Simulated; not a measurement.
## AlNH3 (SMILES [NH2][AlH]): methods side by side

AlNH3: 5 atoms, total charge 0, spin state doublet. SMILES: `[NH2][AlH]`. The coordinates come from a PBE0-D4/def2-TZVP relaxation. This is one conformer, not always the lowest.

```jsonl
{"atom": "N", "x (Å)": "-0.1166", "y (Å)": "-0.6608", "z (Å)": "0.1751"}
{"atom": "Al", "x (Å)": "0.8366", "y (Å)": "0.8339", "z (Å)": "0.1208"}
{"atom": "H", "x (Å)": "0.1485", "y (Å)": "-1.5053", "z (Å)": "0.6555"}
{"atom": "H", "x (Å)": "-1.0103", "y (Å)": "-0.7828", "z (Å)": "-0.2774"}
{"atom": "H", "x (Å)": "0.1918", "y (Å)": "2.0414", "z (Å)": "-0.7154"}
```

Each level gives the energy change with the N1–H4 bond stretched from 1.009 to 2.523 Å (eV). The values are calculated.

```
           level                    kind  program  value (eV)  less FCI/STO-3G  CPU time (all runs)
   UB3LYP/STO-3G           global hybrid  unnamed        4.86            +0.82                4.4 s
    UPBE0/STO-3G           global hybrid  unnamed        5.00            +0.96                6.3 s
U-wB97M-V/STO-3G  range-separated hybrid  unnamed        5.27            +1.23                 47 s
  UB2PLYP/STO-3G           double hybrid  unnamed        4.92            +0.88                 12 s
  RPA@PBE/STO-3G                     RPA  unnamed        4.09            +0.05                5.4 s
     UMP2/STO-3G     perturbation theory  unnamed        4.85            +0.81               0.84 s
    UCCSD/STO-3G   coupled cluster or CI  unnamed        4.23            +0.19                1.5 s
   UCCSDT/STO-3G   coupled cluster or CI  unnamed        4.03            -0.01                2.6 s
      FCI/STO-3G      exact in the basis  unnamed        4.04             0.00                5.6 s
```

FCI/STO-3G is exact within its basis and frozen core, so for wave-function methods in that basis the difference is their error; functionals converge differently with the basis, so for them it is only a difference. The first shape isn't each level's own minimum. The values span 4.03 to 5.27 eV. Spin contamination of the reference (⟨S²⟩ at least 0.1 too high) touches UB3LYP/STO-3G, UPBE0/STO-3G, U-wB97M-V/STO-3G, UB2PLYP/STO-3G, UMP2/STO-3G, UCCSD/STO-3G, UCCSDT/STO-3G. All rows use very small basis sets, so even the best lies far from the true value. CPU times are rough (shared hosts): they show what a rung costs within a factor of a few.

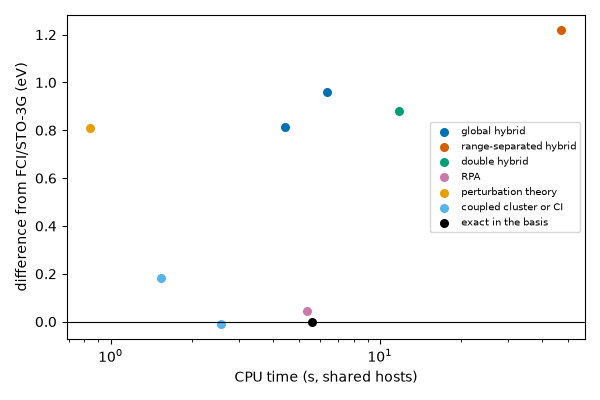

Difference from FCI/STO-3G against processor time, one point a level.

Timing: 18 timed runs behind this (inputs of 5 atoms) took 0.16 to 31 s of wall time each (median 1.9 s), on one thread of Intel Xeon Platinum 8259CL (Skylake/Cascade Lake). Launch command of the longest: `dft run input.yaml --threads 1 --pin off --max-ram 2610MiB --events-out events.jsonl --progress --plain --runs-dir runs`. The machines were shared with other jobs. The program was a development build.
